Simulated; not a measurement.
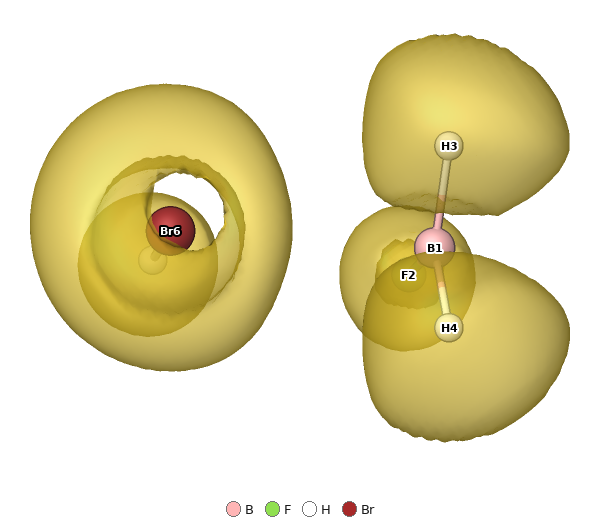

Figure. BFH2···HBr. Isosurface of the ELF at 0.75 (yellow), seen from one side. Only the valence region is drawn (cores and ρ < 0.01 e/Å³ removed).

The reactant side of a reaction path; geometry: PBE0-D4/def2-TZVP.

These are results of RKS PBE0-D4/def2-TZVPP, not measurements.

The calculation's input:

```
crystal:
  periodic: [false, false, false]
  atoms:
    - {symbol: B, position_ang: [0.205271, 0.586227, -0.814359]}
    - {symbol: F, position_ang: [1.392841, 0.457359, -0.242347]}
    - {symbol: H, position_ang: [-0.094346, -0.203931, -1.661586]}
    - {symbol: H, position_ang: [-0.462709, 1.530016, -0.506176]}
    - {symbol: H, position_ang: [0.137935, -1.221928, 1.877862]}
    - {symbol: Br, position_ang: [-1.179092, -1.147743, 1.346507]}
basis:
  gaussian: {orbitals: def2-TZVPP}
hamiltonian: {xc: pbe0, dispersion: d4}
output: {orbitals: {seedname: orbitals}}
```

Launched as:

```sh
dft run in.yaml --threads 2 --pin off --events-out ev --progress --plain --max-ram 4352MiB
```

Q: Identify the bonds, lone pairs and shells in this picture.

A: At this value the surface marks out three regions around hydrogen nuclei, one region on F in which the atom's valence shell and bonds are merged and one ring or bowl of non-bonding electrons around Br.

Values along some short contacts:
B1···Br6 (3.10 Å): the ELF peaks at about 0.85 in the valence shell of Br, 1.0 Å from its nucleus, and is about 0.35 at the midpoint. B–F (1.32 Å): the ELF peaks at about 0.85 between the atoms, as expected for a polar covalent bond.

The PBE0-D4/def2-TZVPP run behind this (6 atoms in its input) took 2.3 s of wall time on 2 threads of Arm Neoverse V1. The host was shared with other jobs. The program was a development build.
